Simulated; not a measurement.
# Calculations on HfNH$_{4}$OBrCl$_{2}$

### Relaxation

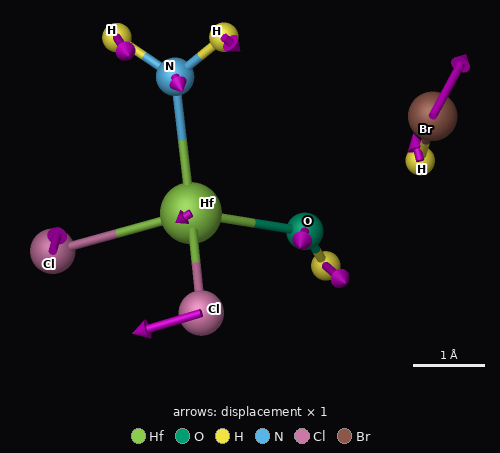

A relaxation of HfNH₄OBrCl₂. The starting structure is drawn; purple arrows show the displacements, at their true length. The two geometries are superimposed by the best rigid fit.

The picture is a ball-and-stick view, seen at a tilt.

The run was meant to prepare an end point of a later path (reaction) calculation, from a guessed geometry; whether the relaxed structure still is that end point isn't judged here.

All numbers below come from an electronic-structure code, RHF/def2-SVP. Set-up: no spin polarisation; force threshold 0.03 eV/Å; at most 50 steps.

### What did the optimiser do to the structure, and how much energy did it gain?

The Br atom moves most after the best rigid fit: 1.43 Å. Largest moves by element: Br 1.43 Å, Cl 1.07 Å, H 0.86 Å, O 0.52 Å, N 0.33 Å, Hf 0.27 Å. Near-neighbour distances that change, for instance: Hf–O 2.021 → 1.930 Å, Br–H 1.491 → 1.411 Å, Cl–Hf 2.380 → 2.397 Å. Among the angles between lasting bonds that change: Hf–O–H 141.6° → 155.4°, O–Hf–N 111.2° → 105.2°, N–Hf–Cl 105.0° → 110.0°. Among other motions, groups turn about Hf–N by about 55°. Over 22 accepted moves (27 points after the start) the energy falls by 5.35 kcal/mol. The largest force component goes from 1.5 to 0.0093 eV/Å. The line search rejected the trial steps at points 2, 7, 9, 16, 26 of the run, counted from 0. The forces were under the threshold at step 11 (counted from 0), but the run went on from there.

Limits of the set-up: the start holds two separate molecules, 2.2 Å apart at their closest, whose relative position is a soft coordinate and is computed without a dispersion correction; Hartree-Fock leaves out electron correlation.

### Relaxation

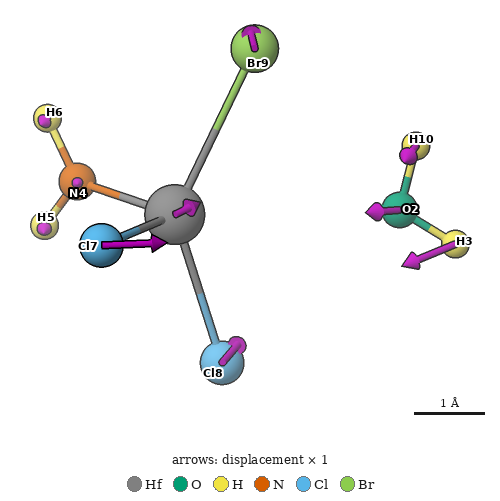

A relaxation of HfNH4OBrCl2. The starting structure is drawn; purple arrows show the displacements, at their true length. The two geometries are superimposed by the best rigid fit.

The picture is a ball-and-stick view, seen at a tilt.

The run was meant to prepare an end point of a later path (reaction) calculation, from a guessed geometry; whether the relaxed structure still is that end point isn't judged here.

These are results of RHF/def2-SVP, not measurements.

Input file:
```yaml
crystal:
  periodic: [false, false, false]
  atoms:
    - { symbol: Hf, position_ang: [0.355356, 0.525807, -0.333093] }
    - { symbol: O, position_ang: [-0.425879, 0.100171, 2.797106] }
    - { symbol: H, position_ang: [-0.947013, -0.366467, 3.43231] }
    - { symbol: "N", position_ang: [2.064953, 0.05196, -1.249763] }
    - { symbol: H, position_ang: [2.262016, -0.802627, -1.742931] }
    - { symbol: H, position_ang: [2.824543, 0.699448, -1.387949] }
    - { symbol: Cl, position_ang: [-1.030604, 1.698299, -1.86267] }
    - { symbol: Cl, position_ang: [-0.640112, -1.627493, -0.120295] }
    - { symbol: Br, position_ang: [1.226852, 2.418296, 1.339934] }
    - { symbol: H, position_ang: [-0.060813, 0.884007, 3.233852] }
basis:
  gaussian: { orbitals: def2-SVP }
hamiltonian:
  xc: hf
relax:
  f_tol: 0.03
  max_steps: 50
output:
  orbitals: {}
```

Run as
```bash
dft run input.yaml --threads 4 --pin off --max-ram 5120MiB --backend cpu --events-out ev --progress --plain --runs-dir out
```

### What did the optimiser do to the structure, and how much energy did it gain?

The largest move after the best rigid fit is that of Cl7, 0.97 Å. Largest moves by element: Cl 0.97 Å, H 0.93 Å, Br 0.84 Å, O 0.68 Å, Hf 0.52 Å, N 0.15 Å. Among the contacts that change: Hf1–H3 4.083 → 3.019 Å, Hf1–O2 3.254 → 2.380 Å, Hf1–H10 3.609 → 3.030 Å, Hf1–Br9 2.672 → 2.596 Å. New bonds form, among them: Hf1–O2 (3.25 → 2.38 Å). Among the angles between lasting bonds that change: N4–Hf1–Cl8 100.6° → 94.6°, Cl7–Hf1–Br9 104.1° → 109.9°, Cl7–Hf1–Cl8 105.1° → 110.8°. The energy falls by 17.1 kcal/mol in 18 accepted moves (20 points after the start). The largest force component goes from 1.1 to 0.014 eV/Å. The line search rejected the trial steps at points 12, 15 of the run, counted from 0. The run took 69 s on 4 threads of Intel(R) Xeon(R) Platinum 8259CL CPU @ 2.50GHz (Skylake/Cascade Lake) (shared host), peak memory 0.51 GiB.

Limits of the set-up: the start holds two separate molecules, 2.8 Å apart at their closest, whose relative position is a soft coordinate and is computed without a dispersion correction; Hartree-Fock leaves out electron correlation.

### Path

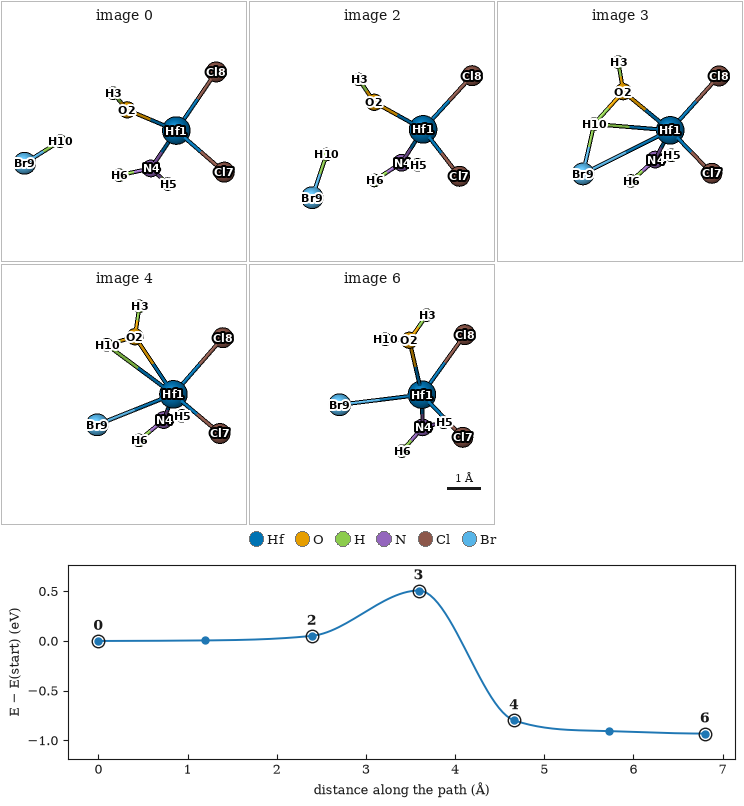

A nudged-elastic-band calculation for HfNH₄OBrCl₂, made up at the start of HfNH$_{3}$OCl$_{2}$ and HBr. Images are numbered from 0 (start) to 6 (end). The picture is a ball-and-stick view, seen from a free direction.

Method: RHF/def2-SVP. Settings: 5 movable images; climbing image; force threshold 0.05 eV/Å; iteration limit 60; starting path through a guess of the saddle point.

Q: Describe the mechanism and the energy profile.

A: Breaking: Br9–H10 (1.41 → 1.58 at the top → 3.05 Å). Forming: Hf1–Br9 (4.79 → 3.16 at the top → 2.60 Å), O2–H10 (2.36 → 1.36 at the top → 0.95 Å). The highest point, image 3, lies 0.51 eV above the start and 1.44 eV above the end; the end is at −0.93 eV relative to the start. The band converged in 24 iterations. The largest component of the band force went from 6.9 to 0.041 eV/Å. The climbing image converged on the top of the path. Its vibrational analysis gives one imaginary mode (1094i cm⁻¹), as a transition state must have.

Limits of the set-up: the start holds two separate molecules, 2.4 Å apart at their closest, whose relative position is a soft coordinate and is computed without a dispersion correction; Hartree-Fock leaves out electron correlation.
